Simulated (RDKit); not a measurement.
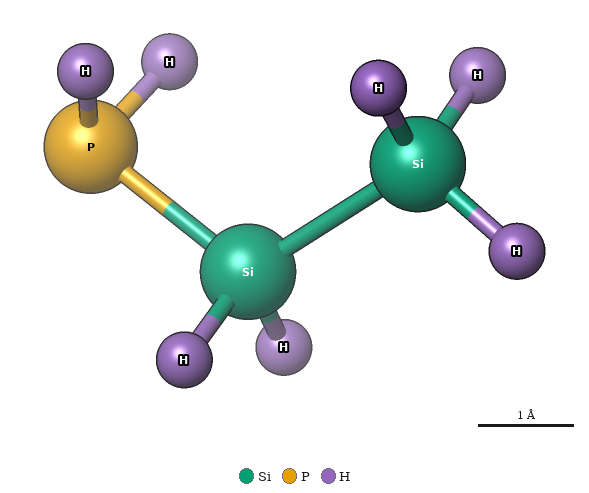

Figure 1. The input geometry (ball-and-stick view, seen at a tilt). Bond lengths as drawn: H–P 1.38 Å, H–Si 1.46 to 1.47 Å, P–Si 2.24 Å and Si–Si 2.33 Å.

# Si$_{2}$PH$_{7}$: geometry relaxation

- system: Si$_{2}$PH$_{7}$, SMILES [SiH3][SiH2]P
- method: MMFF94 (RDKit 2026.09.1)

The geometry comes from this level: GFN2-xTB.

## Input (job.py)
```python
import json
import numpy as np
from rdkit import Chem
from rdkit.Chem import AllChem

m = Chem.MolFromMolFile("mol.sdf", removeHs=False)
symbols = [a.GetSymbol() for a in m.GetAtoms()]
start = m.GetConformer().GetPositions().copy()

props = AllChem.MMFFGetMoleculeProperties(m, mmffVariant="MMFF94")
ff = AllChem.MMFFGetMoleculeForceField(m, props)
e0 = ff.CalcEnergy()
print(f"start   E = {e0:.5f} kcal/mol")
path, flag, n = [], 1, 0
while flag and n < 2000:
    flag = ff.Minimize(maxIts=20, forceTol=0.0001)
    n += 20
    path.append((n, ff.CalcEnergy(), m.GetConformer().GetPositions().tolist()))
    print(f"{n:5d}   E = {path[-1][1]:.5f} kcal/mol")
print("converged" if flag == 0 else "iteration limit reached")
final = m.GetConformer().GetPositions()
for a, p in zip(symbols, final):
    print(f"{a:<2} {p[0]:11.5f} {p[1]:11.5f} {p[2]:11.5f}")
print(f"energy gained {e0 - path[-1][1]:.4f} kcal/mol")
json.dump(dict(symbols=symbols, start=start.tolist(), start_energy=e0, energy=path[-1][1], final=final.tolist(), path=path, success=flag == 0), open("results.json", "w"))
```

## File mol.sdf
```

     RDKit          3D

 10  9  0  0  0  0  0  0  0  0999 V2000
   -1.2435    0.7039   -0.6731 Si  0  0  0  0  0  4  0  0  0  0  0  0
    0.2324   -1.0044   -0.1134 Si  0  0  0  0  0  4  0  0  0  0  0  0
    1.9192   -0.3855    1.2261 P   0  0  0  0  0  0  0  0  0  0  0  0
   -2.3186    0.2308   -1.5459 H   0  0  0  0  0  0  0  0  0  0  0  0
   -0.5713    1.8047   -1.3724 H   0  0  0  0  0  0  0  0  0  0  0  0
   -1.8755    1.2928    0.5128 H   0  0  0  0  0  0  0  0  0  0  0  0
    0.9033   -1.6028   -1.2762 H   0  0  0  0  0  0  0  0  0  0  0  0
   -0.4059   -2.1159    0.6059 H   0  0  0  0  0  0  0  0  0  0  0  0
    1.1256    0.3153    2.1146 H   0  0  0  0  0  0  0  0  0  0  0  0
    2.2343    0.7609    0.5216 H   0  0  0  0  0  0  0  0  0  0  0  0
  2  1  1  0
  3  2  1  0
  4  1  1  0
  5  1  1  0
  6  1  1  0
  7  2  1  0
  8  2  1  0
  9  3  1  0
 10  3  1  0
M  END
$$$$
```

Machine: 1 thread of Arm Neoverse N1, 24 GiB of memory available, shared host.

Launched with:
```bash
python job.py
```

## Output
```
start   E = 25.05044 kcal/mol
   20   E = 23.33327 kcal/mol
   40   E = 23.33287 kcal/mol
   60   E = 23.33287 kcal/mol
converged
Si    -1.20769     0.67686    -0.65452
Si     0.23736    -1.03294    -0.11728
P      1.87571    -0.32708     1.21448
H     -2.29877     0.19545    -1.54452
H     -0.47998     1.77235    -1.35137
H     -1.82042     1.24538     0.57698
H      0.86705    -1.59578    -1.34124
H     -0.47856    -2.12479     0.59455
H      1.07093     0.36647     2.14832
H      2.23436     0.82387     0.47461
energy gained 1.7176 kcal/mol
```

## Trajectory as extended XYZ (Å, eV, eV/Å), 3 frames, from step=20 to step=60
```
10
Properties=species:S:1:pos:R:3 step=20 energy=1.01183
Si   -1.2076    0.6766   -0.6541
Si    0.2373   -1.0329   -0.1179
P     1.8753   -0.3273    1.2146
H    -2.2994    0.1959   -1.5434
H    -0.4809    1.7714   -1.3530
H    -1.8196    1.2469    0.5767
H     0.8675   -1.5968   -1.3419
H    -0.4779   -2.1247    0.5934
H     1.0717    0.3664    2.1496
H     2.2337    0.8245    0.4761
10
Properties=species:S:1:pos:R:3 step=40 energy=1.01181
Si   -1.2077    0.6769   -0.6546
Si    0.2374   -1.0329   -0.1174
P     1.8757   -0.3271    1.2145
H    -2.2990    0.1953   -1.5442
H    -0.4801    1.7722   -1.3518
H    -1.8200    1.2457    0.5770
H     0.8671   -1.5957   -1.3413
H    -0.4785   -2.1248    0.5944
H     1.0708    0.3663    2.1485
H     2.2342    0.8240    0.4748
10
Properties=species:S:1:pos:R:3 step=60 energy=1.01181
Si   -1.2077    0.6769   -0.6545
Si    0.2374   -1.0329   -0.1173
P     1.8757   -0.3271    1.2145
H    -2.2988    0.1955   -1.5445
H    -0.4800    1.7724   -1.3514
H    -1.8204    1.2454    0.5770
H     0.8670   -1.5958   -1.3412
H    -0.4786   -2.1248    0.5946
H     1.0709    0.3665    2.1483
H     2.2344    0.8239    0.4746
```

## Results in brief

```json
{"quantity": "outcome", "value": "converged"}
{"quantity": "total energy", "value": "0.037183 hartree"}
{"quantity": "peak memory", "value": "0.074 GiB"}
```

The RDKit run behind this (10 atoms in its input) took 0.28 s of wall time on one thread of Arm Neoverse N1. The machine was shared with other jobs, which can slow a run.
